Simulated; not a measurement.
**Y2COF MXene monolayer in a perpendicular field**

What dipole does a perpendicular field induce in the Y2COF MXene monolayer? A positive field points along +c.

Method: plane-wave DFT, PBE-D3(BJ), built-in PAW.

## 1. The structure

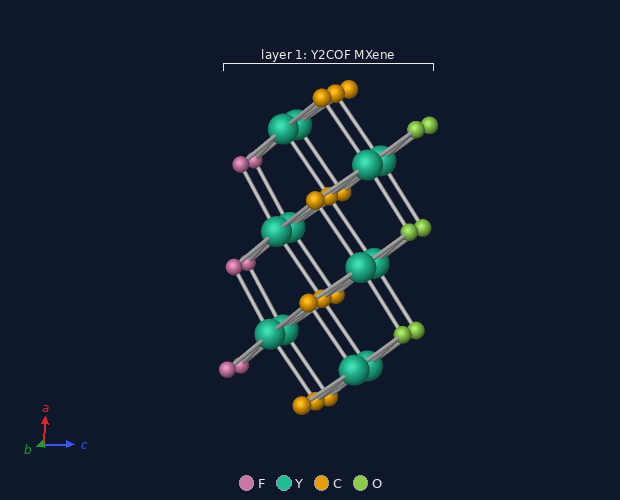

Start, viewed from the side, with the c axis across the page; fluorine pink, yttrium teal, carbon orange, oxygen green. 3×2×1 cells are drawn. Some periodic images of atoms are drawn too.

The cell holds 5 atoms: 1 F, 2 Y, 1 C and 1 O. Its edges and angles: a = 3.478 Å, b = 3.478 Å, c = 41.184 Å, α = 90.0°, β = 90.0°, γ = 120.0°. Vacuum lies along c.

## 2. Relaxing the slab

The starting cell is a guess, so the in-plane lattice and the atoms are relaxed first, with the slab cut off from its images along the normal.

File input.yaml:

```yaml
crystal:
  lattice:
    - [3.47776, 0.0, 0.0]
    - [-1.73888, 3.0118285083, 0.0]
    - [0.0, 0.0, 41.1837308305]
  atoms:
    - { symbol: F, position: [0.3333333333, 0.6666666667, 0.4382798653] }
    - { symbol: "Y", position: [0.6666666667, 0.3333333333, 0.4645082543], spin: 1.0 }
    - { symbol: C, position: [0.0, 0.0, 0.4978280001] }
    - { symbol: "Y", position: [0.3333333333, 0.6666666667, 0.5311477458], spin: 1.0 }
    - { symbol: O, position: [0.6666666667, 0.3333333333, 0.5617201347] }
  periodic: [true, true, false]
magnetization:
  spin_polarized: true
kpoints:
  mp_grid: { grid: [12, 12, 1] }
hamiltonian:
  xc: pbe
  dispersion: d3bj
scf:
  occupations: { method: fermi_dirac, width: 0.05 }
  convergence: { dr2_threshold: 1.0e-09 }
relax:
  f_tol: 0.004
  max_steps: 90
  cell: {}
output:
  write_potential: true
  write_density: true
  volumetric_format: npy
```

Command:

```sh
dft run input.yaml --threads 4 --pin off --max-ram 6144MiB --backend cpu --events-out ev --progress --plain --runs-dir out
```

Numbers of over 12 decimals in the logs are rounded to 6 here.

What it wrote:

```text
Warning: relax.cell: scf.convergence.dr2_threshold = 1e-9 eV is looser than the 2.1976192814e-10 eV advised for a relaxation that steers and ends on the stress (1e-10 eV for each atom of the cell: 5, times the square of relax.cell.stress_2d_tol = 0.05 N/m over 15.1 Å (the atoms' height at the walk's start and 5 Å past either face), 3.315e-2 GPa, over a crystal's default 0.05). What an SCF threshold leaves in a stress goes as its square root, and in the free energy as the threshold itself, and one threshold admits the most on a small cell: [figures from the program's tests cut] Set scf.convergence.dr2_threshold to 2.1976192814e-10 eV or tighter. [rest of the remark cut]
Engine: dft, x86_64-unknown-linux-gnu
Pseudopotentials: kind: paw
Pseudopotential: F, paw, valence charge 7, recommended cutoff 420 eV (normal), F.paw
Pseudopotential: Y, paw, valence charge 11, recommended cutoff 420 eV (normal), Y.paw
Pseudopotential: C, paw, valence charge 4, recommended cutoff 420 eV (normal), C.paw
Pseudopotential: O, paw, valence charge 6, recommended cutoff 420 eV (normal), O.paw
Functional definition: PBE
  parameter kappa = 0.804
  parameter beta = 0.066725
  exchange = pbe_x(kappa = kappa, mu = beta*pi^2/3)
  correlation = pbe_c(beta = beta)
Crystal: 5 atoms, lattice volume = 431.376 Å³
Basis set: ecut = 420 eV, 8411 PW (Γ), exchange–correlation on 48×48×576 points (8 copies of the dense FFT grid, shifted against one another)
Bands: 26, of which v1, the nominal top of the filled ones, is band 20 counted from 1 (19 counted from 0)
Symmetry: 6 space group operations
Space group: P3m1 (ITA 156), of the structure as read, at distance tolerance 7.6e-5 Å
Magnetic group: BNS 156.49 (UNI 1279), of the structure as read, at distance tolerance 7.6e-5 Å
k-points: 19 of 144 (time reversal used)
Non-local potential: F, projectors of the file, l = 0: 2, l = 1: 2, l = 2: 1
Non-local potential: Y, projectors of the file, l = 0: 3, l = 1: 2, l = 2: 2, l = 3: 1
Non-local potential: C, projectors of the file, l = 0: 2, l = 1: 2, l = 2: 1
Non-local potential: O, projectors of the file, l = 0: 2, l = 1: 2, l = 2: 1
PAW form: soft (Blöchl's): semilocal exchange-correlation on the pseudo side does not see the compensation charge
PAW one-centre angular grid: F, 110 points (default); XC on 64 Gauss nodes
PAW one-centre angular grid: Y, 590 points (default); XC on 64 Gauss nodes
PAW one-centre angular grid: C, 110 points (default); XC on 64 Gauss nodes
PAW one-centre angular grid: O, 110 points (default); XC on 64 Gauss nodes
Initial density: superposition of atomic densities (neutral atoms: chi_scale 0, normalization atom)
Starting moments: Σ|m| = 2 μB on 2 of 5 sites
Initial wavefunctions: pseudopotential atomic-orbital guess
Functional: x = pbe(κ = 0.804, μ = 0.219515), c = pbe(β = 0.066725)
SCF iter   1: F=—  HF=-9332.634355 eV  |F-HF|=—  |Δ(HF+E_count)|=         —  Δρ=3.04e-2 (↑3.04e-2 ↓2.12e-2)  dr2=2.06e1  dr2_m=2.20e-1  M=0.828 μB ∫|m|=0.852 μB  β_m=0.30  ethr=3.10e-3  ⟨swp⟩=12.4  Hψ=7179  notcnv=0
Mixer restart at iter 1: flushing history
preconditioner: auto → LDOS  [metal: Δε(μ)=0.006 eV  Ē_g=16.521 eV  σ=0.050 eV  W_gap=0.03  n_scr=22 (ndim 8)  ℏωp=10.6 eV  f_vac=0.786  D(μ)=7.48/eV (n_scr^D=22)]
spin=Collinear: LDOS preconditioning applied to the charge; magnetization (m = ρ↑ − ρ↓) channel mixes plain (no charge-response kernel on spin).
SCF iter   2: F=—  HF=-9330.906972 eV  |F-HF|=—  |Δ(HF+E_count)|=    1.73e0  Δρ=2.40e-2 (↑2.40e-2 ↓1.56e-2)  dr2=1.37e1  dr2_m=1.23e-1  M=0.851 μB ∫|m|=0.866 μB  β_m=0.56  ethr=3.10e-3  ⟨swp⟩=3.7  Hψ=2351  notcnv=0  defer=64
SCF iter   3: F=—  HF=-9328.897889 eV  |F-HF|=—  |Δ(HF+E_count)|=    2.01e0  Δρ=1.24e-2 (↑1.24e-2 ↓9.41e-3)  dr2=4.05e0  dr2_m=2.94e-2  M=0.938 μB ∫|m|=0.943 μB  β_m=0.66  ethr=3.10e-3  ⟨swp⟩=7.2  Hψ=2642  notcnv=0  defer=77
SCF iter   4: F=—  HF=-9328.428317 eV  |F-HF|=—  |Δ(HF+E_count)|=   4.70e-1  Δρ=6.93e-3 (↑3.65e-3 ↓6.93e-3)  dr2=6.25e-1  dr2_m=2.58e-2  M=0.983 μB ∫|m|=1.081 μB  β_m=0.82  ethr=3.10e-3  ⟨swp⟩=7.5  Hψ=2857  notcnv=0  defer=85
SCF iter   5: F=—  HF=-9328.477629 eV  |F-HF|=—  |Δ(HF+E_count)|=   4.93e-2  Δρ=3.25e-3 (↑1.88e-3 ↓3.25e-3)  dr2=3.42e-1  dr2_m=2.40e-3  M=0.983 μB ∫|m|=1.069 μB  β_m=0.91  ethr=1.60e-3  ⟨swp⟩=4.7  Hψ=2022  notcnv=0  defer=62
SCF iter   6: F=—  HF=-9328.471139 eV  |F-HF|=—  |Δ(HF+E_count)|=   6.49e-3  Δρ=1.55e-3 (↑1.55e-3 ↓1.43e-3)  dr2=3.01e-2  dr2_m=2.22e-3  M=0.948 μB ∫|m|=1.029 μB  β_m=0.79  ethr=8.78e-4  ⟨swp⟩=3.5  Hψ=1619  notcnv=0  defer=55
SCF iter   7: F=—  HF=-9328.469813 eV  |F-HF|=—  |Δ(HF+E_count)|=         —  Δρ=8.63e-4 (↑5.40e-4 ↓8.63e-4)  dr2=1.50e-3  dr2_m=1.77e-3  M=0.934 μB ∫|m|=1.008 μB  β_m=0.79  ethr=7.73e-5  ⟨swp⟩=4.1  Hψ=2312  notcnv=0  defer=65
SCF iter   8: F=—  HF=-9328.469936 eV  |F-HF|=—  |Δ(HF+E_count)|=   1.23e-4  Δρ=4.15e-4 (↑2.33e-4 ↓4.15e-4)  dr2=1.41e-3  dr2_m=3.11e-4  M=0.935 μB ∫|m|=1.006 μB  β_m=0.89  ethr=3.84e-6  ⟨swp⟩=3.7  Hψ=2147  notcnv=0  defer=71
SCF iter   9: F=—  HF=-9328.470047 eV  |F-HF|=—  |Δ(HF+E_count)|=   1.11e-4  Δρ=1.96e-4 (↑4.71e-5 ↓1.96e-4)  dr2=9.50e-4  dr2_m=3.51e-5  M=0.936 μB ∫|m|=1.005 μB  β_m=0.95  ethr=3.63e-6  ⟨swp⟩=3.2  Hψ=1487  notcnv=0  defer=69
SCF iter  10: F=—  HF=-9328.470077 eV  |F-HF|=—  |Δ(HF+E_count)|=   2.96e-5  Δρ=1.20e-4 (↑3.14e-5 ↓1.20e-4)  dr2=3.96e-4  dr2_m=8.99e-6  M=0.937 μB ∫|m|=1.006 μB  β_m=0.97  ethr=2.44e-6  ⟨swp⟩=3.1  Hψ=1329  notcnv=0  defer=65
SCF iter  11: F=—  HF=-9328.470080 eV  |F-HF|=—  |Δ(HF+E_count)|=   3.23e-6  Δρ=5.23e-5 (↑1.68e-5 ↓5.23e-5)  dr2=7.40e-5  dr2_m=1.78e-6  M=0.938 μB ∫|m|=1.006 μB  β_m=0.99  ethr=1.02e-6  ⟨swp⟩=2.4  Hψ=1323  notcnv=0  defer=58
SCF iter  12: F=—  HF=-9328.470088 eV  |F-HF|=—  |Δ(HF+E_count)|=   7.76e-6  Δρ=1.55e-5 (↑1.55e-5 ↓1.09e-5)  dr2=3.02e-6  dr2_m=5.15e-7  M=0.938 μB ∫|m|=1.006 μB  β_m=0.95  ethr=1.90e-7  ⟨swp⟩=3.0  Hψ=1623  notcnv=0  defer=59
SCF iter  13: F=—  HF=-9328.470088 eV  |F-HF|=—  |Δ(HF+E_count)|=   6.75e-8  Δρ=4.11e-6 (↑3.77e-6 ↓4.11e-6)  dr2=2.82e-7  dr2_m=4.13e-8  M=0.938 μB ∫|m|=1.006 μB  β_m=0.92  ethr=7.74e-9  ⟨swp⟩=3.4  Hψ=1909  notcnv=0  defer=55
SCF iter  14: F=—  HF=-9328.470088 eV  |F-HF|=—  |Δ(HF+E_count)|=   1.15e-7  Δρ=1.88e-6 (↑1.80e-6 ↓1.88e-6)  dr2=3.41e-8  dr2_m=7.54e-9  M=0.938 μB ∫|m|=1.006 μB  β_m=0.88  ethr=7.24e-10  ⟨swp⟩=3.2  Hψ=1980  notcnv=0  defer=52
[...]
relax step   9: F+E_penalty+E_count = -9329.92538924 eV  Δ(F+E_penalty+E_count) = +1.604e-4 eV  max|allowed force component| = 1.509e-3 eV/Å  Δτ_max = 0.0020 Å  P = +0.020 N/m  Ω = 446.441 Å³  energy of the carried Pulay correction = -2.374e-4 eV  fix = [c, alpha, beta]  reactions: c +0.000 N/m  (7 SCF iters, accepted)
iter 1 solved again at ethr=5.98e-8 eV; its pass at ethr=3.10e-3 eV (dr2=2.33e-5 eV) is discarded
SCF iter   1: F=—  HF=-9329.925264 eV  |F-HF|=—  |Δ(HF+E_count)|=         —  Δρ=4.38e-6 (↑4.38e-6 ↓4.29e-6)  dr2=1.88e-8  dr2_m=2.13e-10  M=1.000 μB ∫|m|=1.032 μB  β_m=0.65  ethr=5.98e-8  ⟨swp⟩=7.6  Hψ=11918  notcnv=0
preconditioner: auto → LDOS  [metal: Δε(μ)=0.033 eV  Ē_g=15.098 eV  σ=0.050 eV  W_gap=0.16  n_scr=22 (ndim 8)  ℏωp=10.1 eV  f_vac=0.804  D(μ)=1.32/eV (n_scr^D=8)]
spin=Collinear: LDOS preconditioning applied to the charge; magnetization (m = ρ↑ − ρ↓) channel mixes plain (no charge-response kernel on spin).
SCF iter   2: F=—  HF=-9329.925528 eV  |F-HF|=—  |Δ(HF+E_count)|=   2.64e-4  Δρ=1.67e-6 (↑1.67e-6 ↓1.60e-6)  dr2=9.52e-9  dr2_m=3.82e-11  M=1.000 μB ∫|m|=1.032 μB  β_m=0.45  ethr=4.83e-11  ⟨swp⟩=4.7  Hψ=3125  notcnv=0
SCF iter   3: F=—  HF=-9329.925539 eV  |F-HF|=—  |Δ(HF+E_count)|=   1.14e-5  Δρ=1.11e-6 (↑1.11e-6 ↓1.08e-6)  dr2=1.94e-9  dr2_m=2.61e-11  M=1.000 μB ∫|m|=1.032 μB  β_m=0.58  ethr=2.44e-11  ⟨swp⟩=2.1  Hψ=1498  notcnv=0
iter 4 met the thresholds in force, and the SCF goes on: an eigenvalue changes by 11.95 meV, over its tolerance of 0.05 meV (output.eigenvalues, Limitations)
SCF iter   4: F=-9329.925562 eV  HF=-9329.925560 eV  |F-HF|=1.57e-6  |Δ(HF+E_count)|=   2.07e-5  Δρ=1.81e-7 (↑1.81e-7 ↓1.73e-7)  dr2=2.12e-10  dr2_m=7.03e-12  M=1.000 μB ∫|m|=1.032 μB  β_m=0.72  ethr=2.56e-12  ⟨swp⟩=15.3  Hψ=8501  notcnv=0
iter 5 met the thresholds in force, and the SCF goes on: an eigenvalue changes by 4.44 meV, over its tolerance of 0.05 meV (output.eigenvalues, Limitations)
SCF iter   5: F=-9329.925562 eV  HF=-9329.925562 eV  |F-HF|=2.67e-8  |Δ(HF+E_count)|=   1.55e-6  Δρ=4.31e-8 (↑4.31e-8 ↓2.18e-8)  dr2=1.52e-11  dr2_m=1.57e-12  M=1.000 μB ∫|m|=1.032 μB  β_m=1.00  ethr=1.00e-12  ⟨swp⟩=9.4  Hψ=6233  notcnv=0
Mixer restart at iter 5: flushing history
iter 6 met the thresholds in force, and the SCF goes on: an eigenvalue changes by 0.07 meV, over its tolerance of 0.05 meV (output.eigenvalues, Limitations)
SCF iter   6: F=-9329.925562 eV  HF=-9329.925562 eV  |F-HF|=2.15e-10  |Δ(HF+E_count)|=   2.65e-8  Δρ=7.85e-8 (↑5.08e-8 ↓7.85e-8)  dr2=2.13e-10  dr2_m=1.09e-12  M=1.000 μB ∫|m|=1.032 μB  β_m=1.00  ethr=1.00e-12  ⟨swp⟩=8.4  Hψ=5899  notcnv=0  κ⁻¹=1.0e0(r=1)
SCF iter   7: F=-9329.925562 eV  HF=-9329.925562 eV  |F-HF|=2.00e-11  |Δ(HF+E_count)|=  2.73e-11  Δρ=1.78e-8 (↑1.78e-8 ↓1.72e-8)  dr2=2.00e-11  dr2_m=6.21e-14  M=1.000 μB ∫|m|=1.032 μB  ethr=1.00e-12  ⟨swp⟩=6.1  Hψ=5121  notcnv=0
SCF 10 converged in 7 iterations: F = -9329.925562 eV  dr2 = 2.00e-11
relax step  10: F+E_penalty+E_count = -9329.92556162 eV  Δ(F+E_penalty+E_count) = -1.724e-4 eV  max|allowed force component| = 1.522e-3 eV/Å  Δτ_max = 0.0000 Å  P = +0.022 N/m  Ω = 446.441 Å³  fix = [c, alpha, beta]  reactions: c +0.000 N/m  stress off target by 2.19e-2 N/m on what of the cell is left free  SCF on the basis re-selected at this cell (its energy is not comparable with the rows above)  (7 SCF iters)
basis re-selected at this cell: Δ(F+E_penalty+E_count) = -1.724e-4 eV, ΔP = +0.002 N/m vs the last step (what re-selecting the basis moved, of the pressure what is left beyond the Pulay correction that the steps carried, after the strain that the cell walked since its last selection, with what the two solves' SCF thresholds leave and, on support functions, any second-order correction that the steps lacked; it is no m [...]
WARN: The output density's exchange-correlation potential varies sharply where the density is thin. Do not read a vacuum level from v_tot or v_xc, or from such a field of the output density. On a cell that repeats whose density bears no net charge and no dipole along the vacuum's axis use v_es (v_loc + v_h of the components); under efield.dipole_correction with no amplitude use v_es + v_field, which holds any externa [...]
SCF converged after 7 iterations
an eigenvalue changed by more than its tolerance at an iteration that met the thresholds in force, so the SCF went on 3 times, its first undamped step at iteration 5: the last check found none over its tolerance
Magnetization: 0.9996 μB (19.9998 up, 19.0002 down)
Absolute magnetization: 1.0318 μB (∫|ρ↑−ρ↓|, with the PAW one-centre terms)
Spin contamination: 0.0080 ħ² per cell (⟨S²⟩ above its minimum at these occupations)
Per-site moments (μB) at R_I (Å): [(0.010385, 0.978251), (0.061066, 0.978251), (0.627204, 0.995747), (0.00470182, 0.893503), (0.044468, 0.893503)]
Free energy (F): -9329.925562 eV
Harris-Foulkes:  -9329.925562 eV  (|F-HF|=2.00e-11)
Internal energy: -9329.914414 eV  (E = F + TS)
E sigma→0 (E₀):  -9329.919988 eV
Entropy (-TS):   -0.011147 eV (-2.229 meV/atom)
Fermi energy:    -5.072365 eV
--- Per-component energies (eV) ---
  E_band       = -765.743301
  E_kinetic    = 1080.788549
  E_local      = -104699.915964  (includes V_loc(G=0)·N_el)
  E_nonlocal   = 247.647283
  E_hartree    = 51738.312945
  E_xc         = -550.771385
  E_vxc        = -657.229347  (∫ρ·V_xc dr)
  E_paw        = -6107.548261  (= ΣΔE_a)
  E_vpaw       = -213.664288  (= ΣTr[D̂ρ^β])
  E_aug_tail   = 0.004519  (compensation charges beyond the density's cutoff)
  E_ewald      = 48962.341300
  E_disp       = -0.773400  (pairwise vdW)
  E_smearing   = -0.011147  (= −TS)
  E_closure    = -0.000000  (closes the sum)
  Σ components = -9329.925562   (vs F -9329.925562, Δ=0.00e0)
--- Forces (eV/Å), atoms counted from 1 ---
  atom   1  F      0.00000000    -0.00000000    -0.00152236
  atom   2  Y      0.00000000     0.00000000     0.00118697
  atom   3  C     -0.00000000     0.00000000    -0.00024754
  atom   4  Y      0.00000000     0.00000000    -0.00071326
  atom   5  O      0.00000000    -0.00000000     0.00129546
  max |Σ_I F_I| component: 7.30e-7 eV/Å
--- 2D stress c σ (N/m, compression-positive) ---
        0.021948      -0.000000      -0.000000
        0.000000       0.021948      -0.000000
       -0.000000      -0.000000       0.000000
  P = ½ c Tr σ = 0.0219 N/m
--- Band table (eV; the first three rows and the last of 38) ---
  k-point 0 ↑: bands = [... 16 lower, -7.8491, -6.1783, -5.3512, -5.3512, -2.0062, -1.2332, -1.2332, -1.0782, ... 2 higher]
  k-point 1 ↑: bands = [... 16 lower, -7.7738, -6.1326, -5.5126, -5.3863, -1.9435, -1.3044, -1.1363, -1.0226, ... 2 higher]
  k-point 2 ↑: bands = [... 16 lower, -7.6352, -6.2326, -5.6783, -5.4713, -1.9759, -1.2742, -0.9867, -0.8541, ... 2 higher]
  k-point 18 ↓: bands = [... 16 lower, -7.2661, -6.2970, -5.6129, -5.1829, -1.4982, -0.7070, -0.3526, -0.1894, ... 2 higher]
  the weakly bound empty levels are not read free of the cell's end (no_gap_told)
--- Relaxed structure (8 steps of the walk, 8 accepted, 2 SCFs on fresh bases) ---
  F+E_penalty+E_count = -9329.92556162 eV   max|allowed force component| = 1.522e-3 eV/Å   (the final SCF, on the basis selected at the relaxed cell)
  cell:  # Å, volume = 446.4411 Å³
    - [3.537968, 0, 0]
    - [-1.768984, 3.063970, 0]
    - [0, 0, 41.1837308305]
  atoms:
    - { symbol: F, position: [0.333333, 0.666667, 0.435351] }
    - { symbol: Y, position: [0.666667, 0.333333, 0.464606] }
    - { symbol: C, position: [-1.742145746261665e-18, 0, 0.495840] }
    - { symbol: Y, position: [0.333333, 0.666667, 0.540093] }
    - { symbol: O, position: [0.666667, 0.333333, 0.557594] }
```

It took 79 s on 4 threads of AMD EPYC 9R14 (Zen 4), shared host; peak memory 1 GiB; 5 min of CPU time.

The steps of the relaxation:

| step | energy less that of the first step (eV) | largest force component (eV/Å) | volume (Å³) |
| --- | --- | --- | --- |
| 1 | 0.0000 | 4.9669 | 431.38 |
| 2 | -1.0860 | 2.7456 | 434.26 |
| 3 | -1.3579 | 1.1299 | 436.00 |
| 4 | -1.4464 | 0.1386 | 443.69 |
| 5 | -1.4475 | 0.0837 | 445.85 |
| 6 | -1.4480 | 0.0395 | 445.82 |
| 7 | -1.4481 | 0.0036 | 445.84 |
| 8* | -1.4555 | 0.0038 | 445.84 |
| 9 | -1.4553 | 0.0015 | 446.44 |
| 10* | -1.4555 | 0.0015 | 446.44 |

Relaxation steps marked * repeat the geometry before them on a plane-wave basis chosen anew for their cell, so energy and pressure can jump there.

The run keeps the 6 symmetry operations that it works with, so distortions that break them were not tested.

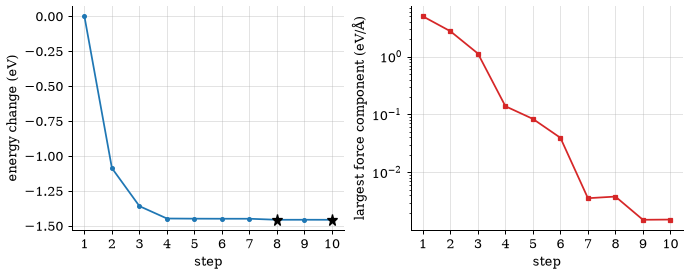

Energy and largest force along the relaxation. Stars mark steps on a basis chosen anew.

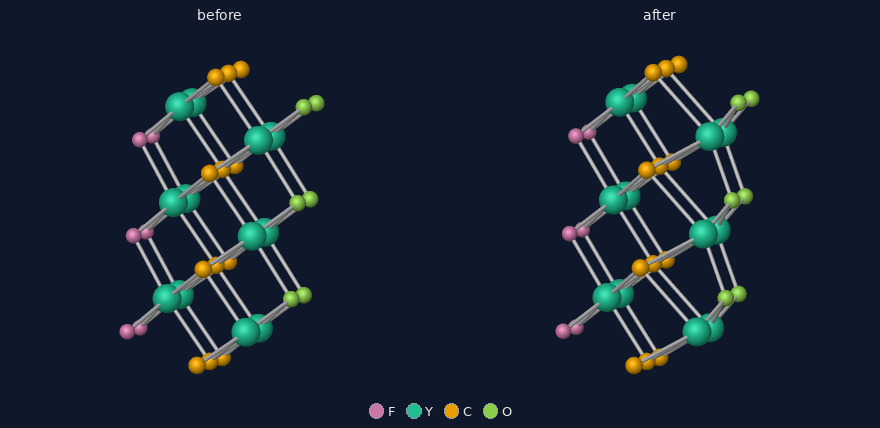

The structure before and after the relaxation, drawn at the same scale.

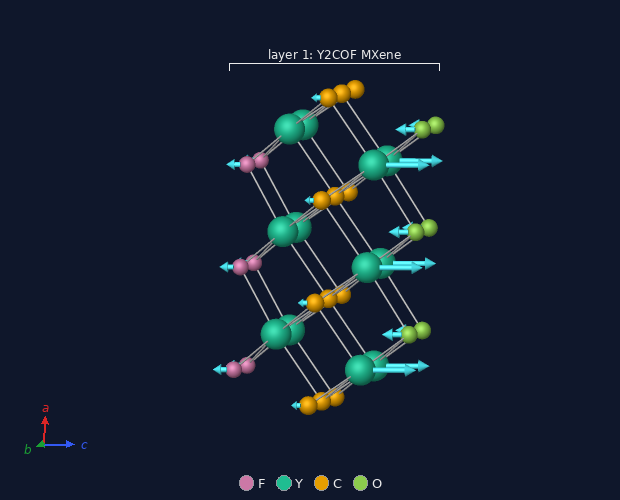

Displacements in the relaxation, exaggerated, measured against the changing cell; the longest in the cell stands for 0.37 Å. 3×2×1 cells are drawn. Some periodic images of atoms are drawn too.

| cell as run | before | after | change |
| --- | --- | --- | --- |
| a (Å) | 3.478 | 3.538 | +1.7 % |
| b (Å) | 3.478 | 3.538 | +1.7 % |

The atoms that moved most (Å, along periodic axes as changes of fractional coordinates times the final cell, across vacuum about the mean position):

| atom | dx | dy | dz | length |
| --- | --- | --- | --- | --- |
| Y4 | 0.000 | 0.000 | 0.368 | 0.368 |
| O5 | 0.000 | 0.000 | -0.170 | 0.170 |
| F1 | 0.000 | 0.000 | -0.121 | 0.121 |
| C3 | 0.000 | 0.000 | -0.082 | 0.082 |

The relaxed structure:

```xyz
5
Lattice="3.5380 0.0000 0.0000 -1.7690 3.0640 0.0000 0.0000 0.0000 41.1837" Properties=species:S:1:pos:R:3
F     0.0000    2.0426   17.9294
Y     1.7690    1.0213   19.1342
C     0.0000    0.0000   20.4206
Y     0.0000    2.0426   22.2431
O     1.7690    1.0213   22.9638
```

This step gave:

| Item | Value |
| --- | --- |
| energy at zero smearing | -9329.9200 eV |
| total moment | 0.9996 μB |
| site moments | 0.01039, 0.06107, 0.6272, 0.004702, 0.04447 μB |

Site moment by atom:

| atom | site moment (μB) |
| --- | --- |
| F1 | 0.010 |
| Y2 | 0.061 |
| C3 | 0.627 |
| Y4 | 0.005 |
| O5 | 0.044 |

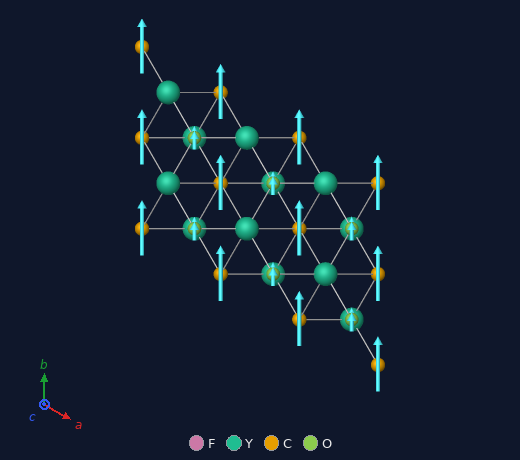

Site moment as arrows, the longest 0.627 μB. Up and down stand for the sign. Arrows give size and sign along the axis of quantisation, drawn up and down the page. Each arrow also spans its atom, so small moments look longer than they are. F lies hidden behind other atoms in this view. 3×2×1 cells are drawn. Some periodic images of atoms are drawn too.

The lattice constant a goes from 3.478 to 3.538 Å.

(Part 1 of 3 ends here.)

[Logs are printed without paths, hosts, clocks, repeated set-up lines and the standing remarks that a program may print on its own settings, such as how far it seeks lower states.]

[Hosts, paths, dates, database ids (printed as entryN), source tags and the programs' standing remarks are cut or masked in the printed files.]

[Maps of the electrostatic potential energy from the program leave out the sawtooth potential of an applied field or a dipole correction, so their vacuum need not be flat; planar profiles and work functions include it.]
